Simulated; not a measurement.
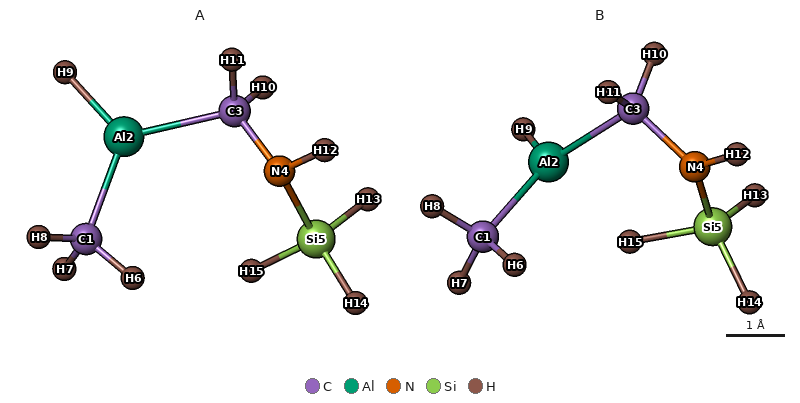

Two geometries of C₂H₁₀AlNSi (coarse preliminary run), drawn at one scale. One is the start of a relaxation, the other its converged end. Style: ball-and-stick. Shown face on.

The calculation used RKS PBE-D4/def2-SVP. (force threshold 0.03 eV/Å; at most 200 steps)

### Which geometry has the lower energy?

Structure B is the relaxed one. The start comes from a force field. The atom that moves furthest after the best rigid fit is H9 (1.84 Å). By element the largest moves are H 1.84 Å, Al 0.72 Å, Si 0.31 Å, C 0.30 Å, N 0.29 Å. Some distances before and after: Al2–H15 3.370 → 2.061 Å, Al2–Si5 3.769 → 3.049 Å, N4–Si5 1.802 → 1.725 Å, Si5–H13 1.439 → 1.512 Å. Bond angles that change, for instance: Si5–N4–H12 108.0° → 121.3°, N4–Si5–H13 109.1° → 119.7°, Al2–C3–N4 115.8° → 106.1°. Among other motions, groups turn about Al2–C3 by about 70°, C1–Al2 by about 25°. Over 18 accepted moves (19 points after the start) the energy falls by 51.4 kJ/mol. Largest force component: 2.3 eV/Å at the start, 0.016 eV/Å at the end. The line search rejected the trial step at point 3 of the run, counted from 0. Cost: 35 s on 4 threads of Intel Xeon Platinum 8175M @ 2.50GHz, with other jobs on the host.
